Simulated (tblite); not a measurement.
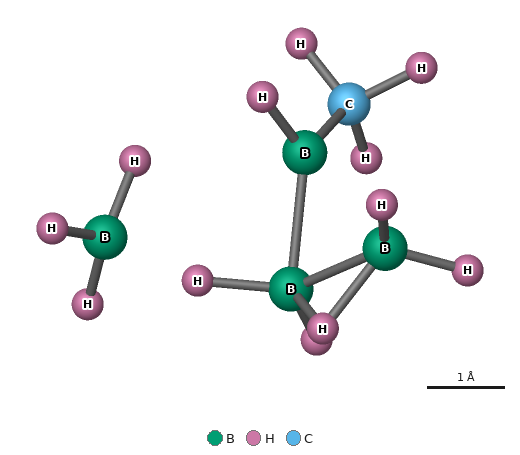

Figure 1. The structure as given in the input (ball-and-stick view, seen at a tilt). Bond lengths as drawn: B–B 1.72 to 1.79 Å, B–C 1.57 Å, B–H 1.17 to 1.33 Å and C–H 1.09 Å.

**Run report: CH$_{12}$B$_{4}$, saddle-point search**

CH$_{12}$B$_{4}$ (arachno-B4H10 (Me for H, site b on B)), computed with GFN2-xTB saddle search (eigenvector following) and harmonic vibrations, gas phase (tblite 0.8.0).

The run did not end well.

## Input
```
{"job": {"xc": "GFN2-xTB", "basis": "xTB", "kind": "saddle"}, "charge": 0, "multiplicity": 1}
B     -0.353099     0.882637     1.763486
B     -0.905852    -0.258354     0.601660
B     -1.174090    -0.423293    -1.987678
B      0.633292     0.500341     0.085346
H      0.035299     0.368048     2.747210
H     -0.935542    -1.385643     0.933247
H     -1.689464    -1.477055    -2.040341
C      1.916272    -0.408764     0.052223
H      1.752711    -1.446987     0.328973
H      2.610918     0.004064     0.788091
H      2.442460    -0.391213    -0.900691
H     -1.577651     0.486489     1.436967
H      0.693224     1.509376    -0.506994
H     -1.375243    -0.104173    -0.518465
H     -0.006266    -0.415417    -2.122843
H     -0.312656     2.056660     1.758376
H     -1.754313     0.503284    -2.418567
```

The first line tells a small driver script what to run in tblite; the rest is the geometry in Å.

Machine: 1 CPU thread, shared host.

Launch command:
```bash
OMP_NUM_THREADS=1 python <driver script> task.json out
```

## The program's output
```
step      E/eV     max force
  0    -357.14312   0.0540
  1    -357.15784   0.0648
  2    -357.16836   0.1288
  3    -357.16256   0.0518
  4    -357.16880   0.0577
  5    -357.17527   0.0622
  6    -357.18150   0.0497
  7    -357.18976   0.0678
  8    -357.19810   0.0797
  9    -357.20705   0.0767
 10    -357.21545   0.1065
 11    -357.22600   0.0793
 12    -357.23296   0.1873
 13    -357.22962   0.0364
 14    -357.23279   0.0341
 15    -357.23769   0.0812
 16    -357.23468   0.0185
 17    -357.23655   0.0239
 18    -357.23811   0.0302
 19    -357.23902   0.0315
 20    -357.23943   0.0351
 21    -357.23967   0.0301
 22    -357.23940   0.0448
 23    -357.23854   0.0548
 24    -357.23808   0.0601
 25    -357.23789   0.0617
 26    -357.23775   0.0300
 27    -357.23698   0.0541
 28    -357.23609   0.0997
 29    -357.23699   0.0236
 30    -357.23654   0.0383
 31    -357.23663   0.0259
 32    -357.23639   0.0748
 33    -357.23675   0.0157
 34    -357.23679   0.0229
 35    -357.23691   0.0480
 36    -357.23699   0.0066
 37    -357.23715   0.0119
 38    -357.23730   0.0102
 39    -357.23749   0.0222
 40    -357.23766   0.0256
 41    -357.23794   0.0103
 42    -357.23825   0.0325
 43    -357.23809   0.0059
 44    -357.23827   0.0086
 45    -357.23849   0.0139
 46    -357.23875   0.0103
 47    -357.23912   0.0216
 48    -357.23963   0.0261
 49    -357.24034   0.0198
 50    -357.24109   0.0485
 51    -357.24066   0.0112
 52    -357.24108   0.0153
 53    -357.24155   0.0181
 54    -357.24205   0.0181
 55    -357.24278   0.0261
 56    -357.24376   0.0159
 57    -357.24505   0.0396
 58    -357.24422   0.0100
 59    -357.24479   0.0100
 60    -357.24573   0.0184
 61    -357.24677   0.0220
 62    -357.24784   0.0359
 63    -357.24864   0.0483
 64    -357.24915   0.0346
 65    -357.24989   0.0629
 66    -357.25168   0.0465
 67    -357.25336   0.0696
 68    -357.25532   0.0331
 69    -357.25382   0.0798
 70    -357.25530   0.0218
lowest wavenumbers (cm-1): -44.7 -16.7 39.0 83.0 93.5 238.0
```

## Trajectory as extended XYZ (Å, eV, eV/Å), 12 frames, from step=0 to step=70
```
17
Properties=species:S:1:pos:R:3:forces:R:3 step=0 energy=-357.14312
B    -0.3531    0.8826    1.7635   -0.0050   0.0070  -0.0180
B    -0.9059   -0.2584    0.6017    0.0110  -0.0130   0.0000
B    -1.1741   -0.4233   -1.9877   -0.0140   0.0070  -0.0040
B     0.6333    0.5003    0.0853    0.0110   0.0080   0.0200
H     0.0353    0.3680    2.7472    0.0060   0.0310  -0.0130
H    -0.9355   -1.3856    0.9332    0.0240  -0.0140  -0.0030
H    -1.6895   -1.4771   -2.0403   -0.0200   0.0170   0.0100
C     1.9163   -0.4088    0.0522    0.0060  -0.0160   0.0050
H     1.7527   -1.4470    0.3290   -0.0030   0.0000   0.0060
H     2.6109    0.0041    0.7881    0.0130  -0.0130   0.0210
H     2.4425   -0.3912   -0.9007    0.0040  -0.0030   0.0200
H    -1.5777    0.4865    1.4370    0.0000  -0.0270  -0.0100
H     0.6932    1.5094   -0.5070    0.0210   0.0040   0.0220
H    -1.3752   -0.1042   -0.5185    0.0380  -0.0110  -0.0050
H    -0.0063   -0.4154   -2.1228   -0.0310   0.0040  -0.0440
H    -0.3127    2.0567    1.7584   -0.0370   0.0060  -0.0330
H    -1.7543    0.5033   -2.4186   -0.0220   0.0130   0.0260
17
Properties=species:S:1:pos:R:3:forces:R:3 step=6 energy=-357.18150
B    -0.3930    0.9293    1.6594   -0.0040   0.0220   0.0040
B    -0.8689   -0.3269    0.5731    0.0060  -0.0030   0.0090
B    -1.2344   -0.3264   -1.9301   -0.0070  -0.0020  -0.0050
B     0.6787    0.4588    0.0736    0.0010   0.0020   0.0050
H     0.1268    0.5555    2.6477   -0.0150   0.0390  -0.0270
H    -0.8005   -1.4569    0.8913    0.0130   0.0020   0.0070
H    -1.6549   -1.4114   -2.1030    0.0030   0.0260  -0.0080
C     1.9453   -0.4778    0.1033    0.0050  -0.0070  -0.0020
H     1.7697   -1.4951    0.4416   -0.0020  -0.0040  -0.0120
H     2.6430   -0.0249    0.8134   -0.0040  -0.0180   0.0000
H     2.4779   -0.5242   -0.8450   -0.0010   0.0000   0.0070
H    -1.5558    0.3359    1.4542    0.0120  -0.0070   0.0030
H     0.8213    1.4812   -0.4815    0.0080  -0.0050   0.0130
H    -1.4462   -0.1834   -0.4970    0.0120  -0.0170   0.0050
H    -0.0691   -0.2092   -2.0806   -0.0090   0.0070  -0.0040
H    -0.5532    2.0906    1.5697   -0.0200  -0.0350  -0.0140
H    -1.8866    0.5849   -2.2898    0.0010  -0.0010   0.0200
17
Properties=species:S:1:pos:R:3:forces:R:3 step=12 energy=-357.23296
B    -0.5114    1.0496    1.5327    0.0040   0.0130   0.0130
B    -0.7408   -0.4340    0.6503   -0.0020   0.0080  -0.0010
B    -1.2668   -0.2318   -1.9246   -0.0100   0.0680  -0.0160
B     0.7476    0.4266    0.1950    0.0170  -0.0080  -0.0010
H     0.0331    0.9835    2.5770   -0.0350   0.0160  -0.0490
H    -0.5988   -1.5165    1.0916   -0.0010   0.0250  -0.0030
H    -1.6748   -1.2899   -2.2385    0.0080   0.0080  -0.0030
C     1.9555   -0.5913    0.0869    0.0690  -0.0640   0.0320
H     1.7319   -1.6424    0.2755    0.0340   0.1800  -0.0390
H     2.6751   -0.2731    0.8531   -0.0890  -0.0690  -0.1200
H     2.4821   -0.5224   -0.8667   -0.0350  -0.0200   0.1100
H    -1.5320    0.2211    1.4439    0.0120  -0.0030  -0.0050
H     1.0052    1.4816   -0.2531    0.0050  -0.0320   0.0280
H    -1.2505   -0.4486   -0.4608    0.0170   0.0030   0.0150
H    -0.1407   -0.0091   -2.2012   -0.0670   0.0020   0.0230
H    -0.9058    2.1133    1.2237    0.0150  -0.0490  -0.0030
H    -2.0090    0.6833   -1.9848    0.0570  -0.0780   0.0190
17
Properties=species:S:1:pos:R:3:forces:R:3 step=19 energy=-357.23902
B    -0.5434    1.0550    1.5381    0.0020   0.0000   0.0030
B    -0.6923   -0.4352    0.6503   -0.0030   0.0050  -0.0050
B    -1.3145   -0.2305   -1.9701   -0.0010   0.0010  -0.0040
B     0.7931    0.4325    0.2676    0.0020   0.0040  -0.0070
H    -0.0712    1.0069    2.6157   -0.0110   0.0050  -0.0150
H    -0.5782   -1.5143    1.1055    0.0010   0.0020   0.0000
H    -1.7872   -1.2782   -2.2225    0.0130   0.0110   0.0060
C     1.9848   -0.5973    0.1130    0.0210   0.0090  -0.0010
H     1.7609   -1.6375    0.3262   -0.0010  -0.0050  -0.0050
H     2.7579   -0.2807    0.8182   -0.0110  -0.0130  -0.0110
H     2.4484   -0.5473   -0.8712   -0.0090   0.0010   0.0160
H    -1.5435    0.2156    1.3844    0.0060  -0.0010  -0.0040
H     1.0717    1.4929   -0.1516    0.0040  -0.0030   0.0140
H    -1.1056   -0.4502   -0.4989    0.0060  -0.0020   0.0020
H    -0.2202   -0.0381   -2.3595   -0.0300   0.0030   0.0090
H    -0.9248    2.1089    1.1892    0.0010  -0.0030  -0.0040
H    -2.0359    0.6973   -1.9344    0.0110  -0.0130   0.0030
17
Properties=species:S:1:pos:R:3:forces:R:3 step=25 energy=-357.23789
B    -0.5424    1.0357    1.5523    0.0000   0.0070   0.0000
B    -0.6543   -0.4173    0.6049   -0.0020  -0.0010   0.0030
B    -1.4112   -0.2380   -2.0063    0.0080   0.0150   0.0020
B     0.8384    0.4360    0.2785    0.0190  -0.0020  -0.0040
H    -0.1441    0.9268    2.6540   -0.0040   0.0040  -0.0050
H    -0.5834   -1.5077    1.0406    0.0000   0.0000   0.0030
H    -1.9322   -1.2815   -2.1501   -0.0040  -0.0150  -0.0010
C     2.0422   -0.5863    0.1789    0.0390   0.0220  -0.0080
H     1.8200   -1.6225    0.4155    0.0020   0.0120  -0.0070
H     2.7982   -0.2465    0.8938   -0.0400  -0.0210  -0.0420
H     2.5285   -0.5596   -0.7967   -0.0260   0.0020   0.0500
H    -1.5474    0.2327    1.2875    0.0000   0.0010   0.0020
H     1.1067    1.4909   -0.1606   -0.0010  -0.0140   0.0070
H    -0.9792   -0.3986   -0.5735    0.0010  -0.0010   0.0000
H    -0.3707   -0.0858   -2.5323    0.0020   0.0030  -0.0030
H    -0.8644    2.1158    1.2239    0.0030  -0.0100   0.0010
H    -2.1047    0.7060   -1.9105    0.0030  -0.0020   0.0020
17
Properties=species:S:1:pos:R:3:forces:R:3 step=31 energy=-357.23663
B    -0.5271    1.0134    1.5903   -0.0010   0.0020   0.0040
B    -0.6561   -0.3933    0.5916   -0.0030  -0.0010   0.0000
B    -1.4259   -0.2431   -2.0175    0.0000  -0.0030  -0.0080
B     0.8362    0.4298    0.2450   -0.0010  -0.0020   0.0000
H    -0.1943    0.8223    2.7020   -0.0030   0.0040  -0.0100
H    -0.6297   -1.4911    1.0123    0.0000   0.0020  -0.0010
H    -1.9153   -1.3090   -2.1119    0.0120   0.0230   0.0000
C     2.0546   -0.5758    0.2031    0.0020  -0.0010  -0.0020
H     1.8449   -1.5973    0.5061    0.0000   0.0020  -0.0030
H     2.8094   -0.1858    0.8900   -0.0010  -0.0020  -0.0020
H     2.5345   -0.6057   -0.7738   -0.0020   0.0000   0.0020
H    -1.5630    0.2822    1.2268    0.0040   0.0010   0.0020
H     1.0649    1.4625   -0.2599    0.0010   0.0030   0.0010
H    -0.9032   -0.3492   -0.6091    0.0000  -0.0010   0.0030
H    -0.4182   -0.0652   -2.5984   -0.0210  -0.0050   0.0140
H    -0.7631    2.1277    1.3073    0.0000  -0.0080   0.0020
H    -2.1487    0.6777   -1.9038    0.0140  -0.0160  -0.0030
17
Properties=species:S:1:pos:R:3:forces:R:3 step=38 energy=-357.23730
B    -0.5272    1.0335    1.5681    0.0000   0.0020   0.0010
B    -0.6523   -0.3979    0.5978   -0.0010   0.0000   0.0010
B    -1.4275   -0.2440   -2.0095    0.0010  -0.0010   0.0010
B     0.8420    0.4307    0.2537    0.0000   0.0020   0.0000
H    -0.1654    0.8819    2.6768   -0.0010   0.0030  -0.0050
H    -0.6109   -1.4907    1.0306    0.0000   0.0010   0.0000
H    -1.8765   -1.3229   -2.1390    0.0010  -0.0010  -0.0010
C     2.0483   -0.5891    0.1915    0.0040  -0.0030   0.0000
H     1.8169   -1.6248    0.4223    0.0020   0.0080  -0.0030
H     2.7750   -0.2511    0.9347   -0.0050  -0.0040  -0.0080
H     2.5697   -0.5640   -0.7639   -0.0040  -0.0010   0.0050
H    -1.5521    0.2723    1.2506    0.0010   0.0000   0.0020
H     1.0931    1.4718   -0.2239    0.0000  -0.0020   0.0030
H    -0.9340   -0.3694   -0.5938   -0.0010  -0.0010   0.0020
H    -0.4182   -0.0168   -2.5677    0.0030   0.0000   0.0010
H    -0.7972    2.1331    1.2594    0.0000  -0.0050   0.0010
H    -2.1837    0.6474   -1.8876   -0.0010   0.0020   0.0000
17
Properties=species:S:1:pos:R:3:forces:R:3 step=44 energy=-357.23827
B    -0.5317    1.0488    1.5506   -0.0010   0.0010   0.0000
B    -0.6513   -0.4045    0.6066   -0.0010   0.0000   0.0010
B    -1.4186   -0.2466   -2.0020    0.0000   0.0000  -0.0020
B     0.8431    0.4349    0.2679    0.0000   0.0010   0.0010
H    -0.1427    0.9345    2.6547    0.0000   0.0030  -0.0030
H    -0.5923   -1.4929    1.0491    0.0010   0.0000   0.0010
H    -1.8614   -1.3254   -2.1555    0.0050   0.0070   0.0000
C     2.0388   -0.5962    0.1744   -0.0010  -0.0010   0.0000
H     1.7936   -1.6392    0.3493   -0.0010   0.0000  -0.0020
H     2.7531   -0.3026    0.9476    0.0010  -0.0010  -0.0020
H     2.5788   -0.5292   -0.7682   -0.0020   0.0000  -0.0020
H    -1.5442    0.2582    1.2779    0.0010   0.0000   0.0020
H     1.1154    1.4862   -0.1753    0.0010  -0.0010   0.0040
H    -0.9667   -0.3905   -0.5751   -0.0020  -0.0010   0.0010
H    -0.3970   -0.0101   -2.5344   -0.0040   0.0000   0.0050
H    -0.8370    2.1328    1.2206   -0.0020  -0.0030  -0.0010
H    -2.1801    0.6418   -1.8883    0.0050  -0.0060  -0.0010
17
Properties=species:S:1:pos:R:3:forces:R:3 step=50 energy=-357.24109
B    -0.5295    1.0786    1.5280   -0.0010   0.0010  -0.0010
B    -0.6618   -0.4025    0.6239   -0.0010  -0.0010   0.0020
B    -1.3921   -0.2455   -1.9885   -0.0030  -0.0020  -0.0140
B     0.8424    0.4329    0.2872    0.0010   0.0020   0.0010
H    -0.1123    1.0070    2.6260    0.0000   0.0050  -0.0060
H    -0.5932   -1.4830    1.0845    0.0020   0.0000   0.0010
H    -1.6874   -1.3622   -2.2191    0.0140   0.0460   0.0060
C     2.0123   -0.6242    0.1487   -0.0050  -0.0080   0.0030
H     1.7462   -1.6668    0.2932    0.0000   0.0110  -0.0050
H     2.7435   -0.3699    0.9202   -0.0010  -0.0040  -0.0040
H     2.5409   -0.5386   -0.7988    0.0010   0.0000  -0.0040
H    -1.5376    0.2672    1.3118    0.0020  -0.0010   0.0020
H     1.1543    1.4917   -0.1120    0.0020  -0.0040   0.0080
H    -1.0166   -0.4111   -0.5450   -0.0030  -0.0030   0.0010
H    -0.3820    0.1434   -2.4529   -0.0370  -0.0130   0.0210
H    -0.8621    2.1461    1.1713   -0.0040  -0.0020  -0.0040
H    -2.2649    0.5368   -1.8785    0.0320  -0.0280  -0.0070
17
Properties=species:S:1:pos:R:3:forces:R:3 step=57 energy=-357.24505
B    -0.5403    1.1020    1.4886    0.0010   0.0030   0.0000
B    -0.6644   -0.4122    0.6333    0.0000   0.0010   0.0030
B    -1.3787   -0.2308   -1.9729    0.0040  -0.0030  -0.0120
B     0.8534    0.4260    0.3287    0.0070   0.0090  -0.0050
H    -0.1137    1.0878    2.5860   -0.0030   0.0060  -0.0100
H    -0.5875   -1.4833    1.1147    0.0020   0.0010   0.0030
H    -1.5485   -1.3553   -2.2781    0.0080   0.0380   0.0080
C     1.9990   -0.6525    0.1384    0.0140   0.0100  -0.0030
H     1.7261   -1.6898    0.3029   -0.0020   0.0010  -0.0070
H     2.7874   -0.4044    0.8536   -0.0150  -0.0100  -0.0150
H     2.4633   -0.5790   -0.8442   -0.0090   0.0030   0.0130
H    -1.5343    0.2621    1.3239    0.0020   0.0000   0.0020
H     1.2153    1.4928   -0.0065   -0.0040  -0.0140   0.0110
H    -1.0427   -0.4460   -0.5259   -0.0020  -0.0040   0.0010
H    -0.4012    0.2868   -2.3779   -0.0280  -0.0160   0.0190
H    -0.9022    2.1453    1.0902    0.0000  -0.0080  -0.0030
H    -2.3310    0.4505   -1.8546    0.0260  -0.0170  -0.0060
17
Properties=species:S:1:pos:R:3:forces:R:3 step=63 energy=-357.24864
B    -0.5514    1.1254    1.4434    0.0010   0.0020   0.0010
B    -0.6460   -0.4194    0.6371   -0.0010   0.0010   0.0030
B    -1.3966   -0.2403   -1.9562    0.0030   0.0010  -0.0020
B     0.8773    0.4311    0.3732    0.0060   0.0100  -0.0040
H    -0.1395    1.1706    2.5458   -0.0020   0.0040  -0.0060
H    -0.5579   -1.4786    1.1433    0.0010   0.0020   0.0030
H    -1.5541   -1.3594   -2.2825    0.0060   0.0100   0.0020
C     2.0004   -0.6605    0.1188    0.0150  -0.0180   0.0040
H     1.6916   -1.7012    0.1616    0.0110   0.0460  -0.0100
H     2.7615   -0.5133    0.8903   -0.0280  -0.0120  -0.0340
H     2.5099   -0.4988   -0.8306   -0.0110  -0.0060   0.0250
H    -1.5247    0.2564    1.3153    0.0000   0.0000   0.0020
H     1.2880    1.5076    0.1345   -0.0070  -0.0200   0.0060
H    -1.0352   -0.4842   -0.5158   -0.0030  -0.0020   0.0030
H    -0.4322    0.3001   -2.3603   -0.0050  -0.0050   0.0100
H    -0.9340    2.1412    0.9960    0.0010  -0.0040  -0.0020
H    -2.3572    0.4232   -1.8139    0.0110  -0.0070  -0.0030
17
Properties=species:S:1:pos:R:3:forces:R:3 step=70 energy=-357.25530
B    -0.5638    1.1614    1.4190    0.0000   0.0010   0.0020
B    -0.6594   -0.4194    0.6870   -0.0020  -0.0030  -0.0010
B    -1.3146   -0.2516   -1.9043    0.0010   0.0090   0.0060
B     0.8599    0.4310    0.3853    0.0060  -0.0050  -0.0080
H    -0.1544    1.2685    2.5179    0.0000   0.0010  -0.0040
H    -0.5487   -1.4559    1.2354    0.0010   0.0050   0.0000
H    -1.3385   -1.3609   -2.2919    0.0070  -0.0200  -0.0050
C     1.9421   -0.6783    0.0353   -0.0150   0.0140   0.0060
H     1.5888   -1.7019   -0.0244   -0.0140  -0.0140  -0.0030
H     2.7003   -0.6411    0.8200    0.0070   0.0010   0.0110
H     2.4652   -0.4496   -0.8909    0.0080   0.0100  -0.0140
H    -1.5320    0.2762    1.3505    0.0010   0.0010   0.0020
H     1.3125    1.5044    0.2198   -0.0020  -0.0060  -0.0030
H    -1.0819   -0.5392   -0.4494   -0.0020   0.0000   0.0020
H    -0.3751    0.3913   -2.2036    0.0050   0.0050   0.0080
H    -0.9597    2.1484    0.9213    0.0010  -0.0040   0.0020
H    -2.3407    0.3169   -1.8269   -0.0020   0.0070   0.0000
```

## What the run reported

| quantity | value |
| --- | --- |
| outcome | not converged |
| total energy | −357.2553 eV |
| point group | C1 |
| wall time | 7.3 s |
| peak memory | 0.19 GiB |

## Diagnosis

The run did not converge. At least one of its steps failed, so the values that rest on that step are not results.

Hardware: one thread of Arm Neoverse V2. The machine was shared with other jobs.
